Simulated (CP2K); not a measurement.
# AM1 run of AlGeSiH7O (SMILES [AlH2][SiH2][O][GeH3])

Aim: the energy change on altering one bond length of AlGeSiH7O at AM1, from 2 runs. Input form: an ASE script.

The calculation is run with CP2K 2026.2.

3 further runs of the same task are left out: 3 set aside as unsound or not needed.

## 1. Starting point

The species is AlGeSiH7O (11 atoms), meant as a singlet with charge 0. SMILES: `[AlH2][SiH2][O][GeH3]`. Geometry: a rough force-field guess. This is one conformer, not always the lowest.

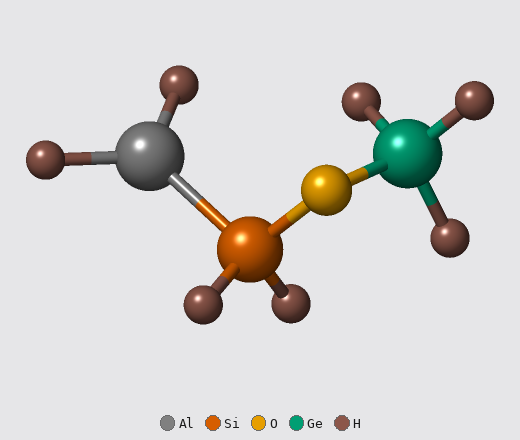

The structure, seen from a chosen angle (aluminium grey, silicon orange, oxygen amber, germanium teal, hydrogen brown).

## 2. Energy and forces at AM1

Input file run.py:

```python
import numpy as np
from ase import Atoms
from ase.calculators.cp2k import CP2K

atoms = Atoms(['Al', 'Si', 'O', 'Ge', 'H', 'H', 'H', 'H', 'H', 'H', 'H'],
              positions=[(-0.938600, 1.825800, 0.728300),
                         (-0.218000, -0.325900, 1.144700),
                         (1.279700, -0.578700, 0.378900),
                         (1.031100, -1.010600, -1.312000),
                         (-1.261100, 2.328100, -0.803900),
                         (-1.224000, 2.901200, 1.925300),
                         (-0.026300, -0.461800, 2.604000),
                         (-1.172000, -1.296900, 0.697400),
                         (2.295600, -1.215000, -2.025300),
                         (0.145100, -2.339000, -1.333600),
                         (0.153800, 0.115800, -1.983000)])
atoms.set_cell([13.6, 15.2, 14.6])
atoms.center()
template = """
&FORCE_EVAL
    METHOD QUICKSTEP
    &DFT
        # Quickstep
        &QS
            METHOD AM1
            EPS_DEFAULT 1.0E-10
            &SE
                &COULOMB
                    CUTOFF [angstrom] 50
                    RC_RANGE [angstrom] 0
                &END COULOMB
                &EXCHANGE
                    CUTOFF [angstrom] 50
                    RC_RANGE [angstrom] 0
                &END EXCHANGE
            &END SE
        &END QS
        &POISSON
            PERIODIC NONE
            POISSON_SOLVER ANALYTIC
        &END POISSON
        &SCF
            SCF_GUESS ATOMIC
            EPS_SCF 1.0E-06
            MAX_SCF 50
            &OT
                MINIMIZER DIIS
                PRECONDITIONER FULL_ALL
            &END OT
            &OUTER_SCF
                EPS_SCF 1.0E-06
                MAX_SCF 10
            &END OUTER_SCF
        &END SCF
        # extra output
        &PRINT
            &MOMENTS
                PERIODIC F
                REFERENCE COM
                MAX_MOMENT 1
            &END MOMENTS
            &MO_CUBES
                NLUMO 1
                NHOMO -1
                WRITE_CUBE F
            &END MO_CUBES
            &HIRSHFELD OFF
            &END HIRSHFELD
        &END PRINT
    &END DFT
    &SUBSYS
    &END SUBSYS
&END FORCE_EVAL
"""
cp2k = CP2K(command="cp2k.psmp -s", label="calc", inp=template, basis_set=None, basis_set_file=None, potential_file=None, pseudo_potential=None, xc=None, cutoff=None, max_scf=None, charge=None, uks=False,
            force_eval_method=None, print_level="LOW", poisson_solver=None, stress_tensor=False)
atoms.calc = cp2k
e = atoms.get_potential_energy()
f = atoms.get_forces()
print(f"energy = {e:.6f} eV")
print("forces (eV/angstrom):")
for s, v in zip(atoms.get_chemical_symbols(), f):
    print(f"{s:2s} {v[0]:10.5f} {v[1]:10.5f} {v[2]:10.5f}")
```

Launch:

```bash
$ OMP_NUM_THREADS=1 python run.py
```

Output:

```text
energy = -630.906776 eV
forces (eV/angstrom):
Al   -1.52990    3.38542   -0.78030
Si   -0.45488   -0.52500    2.03836
O     1.72622    0.37057    2.02438
Ge   -1.94035   -1.16576   -3.58225
H     0.49081   -0.62799    2.24191
H     0.40385   -1.45921   -1.73193
H    -0.03032    0.00923   -0.24314
H    -0.49156   -0.26083   -0.14666
H     1.07303   -0.05953   -0.25282
H     0.43318    0.49902    0.14584
H     0.31994   -0.16591    0.28661
```

calc.out:

```text
CP2K| version string:                                       CP2K version 2026.2
 CP2K| Input file name                                                  calc.inp

 GLOBAL| Basis set file name                                           BASIS_SET
 GLOBAL| Potential file name                                           POTENTIAL
 GLOBAL| Coordinate file name                                      __STD_INPUT__
 GLOBAL| Method name                                                        CP2K
 GLOBAL| Project name                                                       calc
 GLOBAL| Run type                                                   ENERGY_FORCE
 GLOBAL| FFT library                                                       FFTW3
 GLOBAL| Diagonalization library                                       ScaLAPACK
 GLOBAL| Global print level                                                  LOW
 GLOBAL| Total number of message passing processes                             1
 GLOBAL| Number of threads for this process                                    1
 GLOBAL| CPU model name                                 Intel(R) Xeon(R) 6975P-C

 GENERATE|  Preliminary Number of Bonds generated:                             0
 GENERATE|  Achieved consistency in connectivity generation.

 *** WARNING in qs_kind_types.F:2264 :: Information provided in the input ***
 *** file regarding BASIS for KIND <Al> will be ignored!                  ***

 *** WARNING in qs_kind_types.F:2264 :: Information provided in the input ***
 *** file regarding BASIS for KIND <Si> will be ignored!                  ***

 *** WARNING in qs_kind_types.F:2264 :: Information provided in the input ***
 *** file regarding BASIS for KIND <O> will be ignored!                   ***

 *** WARNING in qs_kind_types.F:2264 :: Information provided in the input ***
 *** file regarding BASIS for KIND <Ge> will be ignored!                  ***

 *** WARNING in qs_kind_types.F:2264 :: Information provided in the input ***
[... 68 lines left out ...]
  Step     Update method      Time    Convergence         Total energy    Change
[... 14 lines left out ...]
  Total energy [eV]:                                         -630.90675743956012
[... 2 lines left out ...]
  Heat of formation [kcal/mol]:                               -10.94589786413232
[... 1 line left out ...]
  outer SCF iter =    1 RMS gradient =   0.95E-04 energy =        -23.1853977279
[... 12 lines left out ...]
  Step     Update method      Time    Convergence         Total energy    Change
[... 8 lines left out ...]
  *** SCF run converged in     6 steps ***
[... 6 lines left out ...]
  Total energy [eV]:                                         -630.90677598953255
[... 2 lines left out ...]
  Heat of formation [kcal/mol]:                               -10.94632563669147
[... 1 line left out ...]
  outer SCF iter =    2 RMS gradient =   0.54E-06 energy =        -23.1853984096
  outer SCF loop converged in   2 iterations or   56 steps

 SE_DIPOLE| Dipole type                                             non-periodic
 SE_DIPOLE| Moment [a.u.]           0.23174339       0.28962876       0.40140713
 SE_DIPOLE| Moment [Debye]          0.58903288       0.73616282       1.02027506
 SE_DIPOLE| Derivative [a.u.]       0.00000000       0.00000000       0.00000000

 *** WARNING in qs_scf_post_se.F:140 :: Printing of MO cube files not ***
 *** implemented for Semi-Empirical method.                           ***

 ENERGY| Total FORCE_EVAL ( QS ) energy [hartree]            -23.185398409583563

 -------------------------------------------------------------------------------
 -                                                                             -
 -                                T I M I N G                                  -
 -                                                                             -
 -------------------------------------------------------------------------------
 SUBROUTINE                       CALLS  ASD         SELF TIME        TOTAL TIME
                                MAXIMUM       AVERAGE  MAXIMUM  AVERAGE  MAXIMUM
 CP2K                                 1  1.0    0.035    0.035    0.382    0.382
 qs_forces                            1  2.0    0.000    0.000    0.339    0.339
 qs_energies                          1  3.0    0.000    0.000    0.336    0.336
 scf_env_do_scf                       1  4.0    0.000    0.000    0.334    0.334
 scf_env_do_scf_inner_loop           56  5.0    0.002    0.002    0.326    0.326
 qs_scf_new_mos                      56  6.0    0.000    0.000    0.296    0.296
 qs_scf_loop_do_ot                   56  7.0    0.000    0.000    0.296    0.296
 ot_scf_mini                         56  8.0    0.000    0.000    0.282    0.282
 dbcsr_multiply_generic            1221 11.3    0.015    0.015    0.252    0.252
 ot_mini                             56  9.0    0.000    0.000    0.185    0.185
 qs_ot_get_derivative                56 10.0    0.000    0.000    0.145    0.145
 make_m2s                          2442 12.3    0.008    0.008    0.126    0.126
 qs_ot_get_derivative_diag           49 11.0    0.000    0.000    0.101    0.101
 make_images                       2442 13.3    0.018    0.018    0.078    0.078
 qs_ot_get_p                         58  8.9    0.000    0.000    0.074    0.074
 -------------------------------------------------------------------------------

 -------------------------------------------------------------------------------
```

Wall time 1.6 s (1 thread of Intel Xeon 6975P-C (Granite Rapids), shared host); peak memory 0.18 GiB.

## 3. The distorted shape

Input file job.py:

```python
import numpy as np
from ase import Atoms
from ase.calculators.cp2k import CP2K

atoms = Atoms(['Al', 'Si', 'O', 'Ge', 'H', 'H', 'H', 'H', 'H', 'H', 'H'],
              positions=[(-1.005691, 1.873362, 0.217577),
                         (-0.285091, -0.278338, 0.633977),
                         (1.212609, -0.531138, -0.131823),
                         (0.964009, -0.963038, -1.822723),
                         (-1.328191, 2.375662, -1.314623),
                         (-1.291091, 2.948762, 1.414577),
                         (-0.026300, -0.461800, 2.604000),
                         (-1.239091, -1.249338, 0.186677),
                         (2.228509, -1.167438, -2.536023),
                         (0.078009, -2.291438, -1.844323),
                         (0.086709, 0.163362, -2.493723)])
atoms.set_cell([13.6, 15.2, 15.1])
atoms.center()
template = """
&FORCE_EVAL
   METHOD QUICKSTEP
   &DFT
      &QS
         METHOD AM1
         EPS_DEFAULT 1.0E-10
         &SE
            &COULOMB
               CUTOFF [angstrom] 50
               RC_RANGE [angstrom] 0
            &END COULOMB
            &EXCHANGE
               CUTOFF [angstrom] 50
               RC_RANGE [angstrom] 0
            &END EXCHANGE
         &END SE
      &END QS
      &POISSON
         PERIODIC NONE
         POISSON_SOLVER ANALYTIC
      &END POISSON
      # self-consistent field
      &SCF
         SCF_GUESS ATOMIC
         EPS_SCF 1.0E-06
         MAX_SCF 50
         &OT
            MINIMIZER DIIS
            PRECONDITIONER FULL_ALL
         &END OT
         &OUTER_SCF
            EPS_SCF 1.0E-06
            MAX_SCF 10
         &END OUTER_SCF
      &END SCF
      # extra output
      &PRINT
         &MOMENTS
            PERIODIC F
            REFERENCE COM
            MAX_MOMENT 1
         &END MOMENTS
         &MO_CUBES
            NLUMO 1
            NHOMO -1
            WRITE_CUBE F
         &END MO_CUBES
         &HIRSHFELD OFF
         &END HIRSHFELD
      &END PRINT
   &END DFT
   # structure
   &SUBSYS
   &END SUBSYS
&END FORCE_EVAL
"""
calc = CP2K(command="cp2k.psmp -s", label="gas", inp=template, basis_set=None, basis_set_file=None, potential_file=None, pseudo_potential=None, xc=None, cutoff=None, max_scf=None, charge=None, uks=False,
            force_eval_method=None, print_level="LOW", poisson_solver=None, stress_tensor=False)
atoms.calc = calc
e = atoms.get_potential_energy()
f = atoms.get_forces()
print(f"energy = {e:.6f} eV")
print("forces (eV/angstrom):")
for s, v in zip(atoms.get_chemical_symbols(), f):
    print(f"{s:2s} {v[0]:10.5f} {v[1]:10.5f} {v[2]:10.5f}")
```

Launch:

```bash
$ OMP_NUM_THREADS=1 python job.py
```

Output:

```text
energy = -629.521328 eV
forces (eV/angstrom):
Al   -1.49593    3.34523   -0.66902
Si   -0.03835   -0.73556    4.88110
O     1.71165    0.38355    2.27474
Ge   -1.99861   -1.16490   -3.56109
H     0.49565   -0.65411    2.24156
H     0.40313   -1.45813   -1.73244
H    -0.44171    0.29400   -3.63523
H    -0.46543   -0.28429    0.01983
H     1.07619   -0.05773   -0.24719
H     0.43304    0.49981    0.14306
H     0.32038   -0.16786    0.28468
```

gas.out:

```text
CP2K| version string:                                       CP2K version 2026.2
 CP2K| Input file name                                                   gas.inp

 GLOBAL| Basis set file name                                           BASIS_SET
 GLOBAL| Potential file name                                           POTENTIAL
 GLOBAL| Coordinate file name                                      __STD_INPUT__
 GLOBAL| Method name                                                        CP2K
 GLOBAL| Project name                                                        gas
 GLOBAL| Run type                                                   ENERGY_FORCE
 GLOBAL| FFT library                                                       FFTW3
 GLOBAL| Diagonalization library                                       ScaLAPACK
 GLOBAL| Global print level                                                  LOW
 GLOBAL| Total number of message passing processes                             1
 GLOBAL| Number of threads for this process                                    1
 GLOBAL| CPU model name                                 Intel(R) Xeon(R) 6975P-C

 GENERATE|  Preliminary Number of Bonds generated:                             0
 GENERATE|  Achieved consistency in connectivity generation.

 *** WARNING in qs_kind_types.F:2264 :: Information provided in the input ***
 *** file regarding BASIS for KIND <Al> will be ignored!                  ***

 *** WARNING in qs_kind_types.F:2264 :: Information provided in the input ***
 *** file regarding BASIS for KIND <Si> will be ignored!                  ***

 *** WARNING in qs_kind_types.F:2264 :: Information provided in the input ***
 *** file regarding BASIS for KIND <O> will be ignored!                   ***

 *** WARNING in qs_kind_types.F:2264 :: Information provided in the input ***
 *** file regarding BASIS for KIND <Ge> will be ignored!                  ***

 *** WARNING in qs_kind_types.F:2264 :: Information provided in the input ***
[... 68 lines left out ...]
  Step     Update method      Time    Convergence         Total energy    Change
[... 14 lines left out ...]
  Total energy [eV]:                                         -629.52131337101503
[... 2 lines left out ...]
  Heat of formation [kcal/mol]:                                21.00320387829563
[... 1 line left out ...]
  outer SCF iter =    1 RMS gradient =   0.35E-04 energy =        -23.1344835930
[... 12 lines left out ...]
  Step     Update method      Time    Convergence         Total energy    Change
[... 8 lines left out ...]
  *** SCF run converged in     6 steps ***
[... 6 lines left out ...]
  Total energy [eV]:                                         -629.52132841289051
[... 2 lines left out ...]
  Heat of formation [kcal/mol]:                                21.00285700437758
[... 1 line left out ...]
  outer SCF iter =    2 RMS gradient =   0.82E-06 energy =        -23.1344841457
  outer SCF loop converged in   2 iterations or   56 steps

 SE_DIPOLE| Dipole type                                             non-periodic
 SE_DIPOLE| Moment [a.u.]           0.23309101       0.26823359       0.33334627
 SE_DIPOLE| Moment [Debye]          0.59245820       0.68178170       0.84728162
 SE_DIPOLE| Derivative [a.u.]       0.00000000       0.00000000       0.00000000

 *** WARNING in qs_scf_post_se.F:140 :: Printing of MO cube files not ***
 *** implemented for Semi-Empirical method.                           ***

 ENERGY| Total FORCE_EVAL ( QS ) energy [hartree]            -23.134484145802396

 -------------------------------------------------------------------------------
 -                                                                             -
 -                                T I M I N G                                  -
 -                                                                             -
 -------------------------------------------------------------------------------
 SUBROUTINE                       CALLS  ASD         SELF TIME        TOTAL TIME
                                MAXIMUM       AVERAGE  MAXIMUM  AVERAGE  MAXIMUM
 CP2K                                 1  1.0    0.047    0.047    0.371    0.371
 qs_forces                            1  2.0    0.000    0.000    0.314    0.314
 qs_energies                          1  3.0    0.000    0.000    0.312    0.312
 scf_env_do_scf                       1  4.0    0.000    0.000    0.310    0.310
 scf_env_do_scf_inner_loop           56  5.0    0.002    0.002    0.301    0.301
 qs_scf_new_mos                      56  6.0    0.000    0.000    0.273    0.273
 qs_scf_loop_do_ot                   56  7.0    0.000    0.000    0.273    0.273
 ot_scf_mini                         56  8.0    0.000    0.000    0.261    0.261
 dbcsr_multiply_generic            1200 11.3    0.013    0.013    0.231    0.231
 ot_mini                             56  9.0    0.000    0.000    0.171    0.171
 qs_ot_get_derivative                56 10.0    0.000    0.000    0.134    0.134
 make_m2s                          2400 12.3    0.008    0.008    0.118    0.118
 qs_ot_get_derivative_diag           49 11.0    0.000    0.000    0.096    0.096
 make_images                       2400 13.3    0.017    0.017    0.073    0.073
 qs_ot_get_p                         58  8.9    0.000    0.000    0.068    0.068
 -------------------------------------------------------------------------------

 -------------------------------------------------------------------------------
```

It took 1.6 s on 1 thread of Intel Xeon 6975P-C (Granite Rapids), shared host; peak memory 0.19 GiB.

## 4. Results

At AM1:

| quantity | value |
| --- | --- |
| first shape: total energy | -23.18540 Eh |
| first shape: dipole moment | 1.39 D |
| first shape: heat of formation | -10.9 kcal/mol |
| distorted shape: total energy | -23.13448 Eh |
| distorted shape: dipole moment | 1.24 D |
| distorted shape: heat of formation | 21.0 kcal/mol |
| energy change with the Si2–H7 bond stretched from 1.478 to 1.995 Å | 1.385 eV |

What this shows: With the Si2–H7 bond stretched from 1.478 to 1.995 Å the energy rises by 1.39 eV (32 kcal/mol). The first shape isn't relaxed at this level, so the change isn't measured from a minimum.
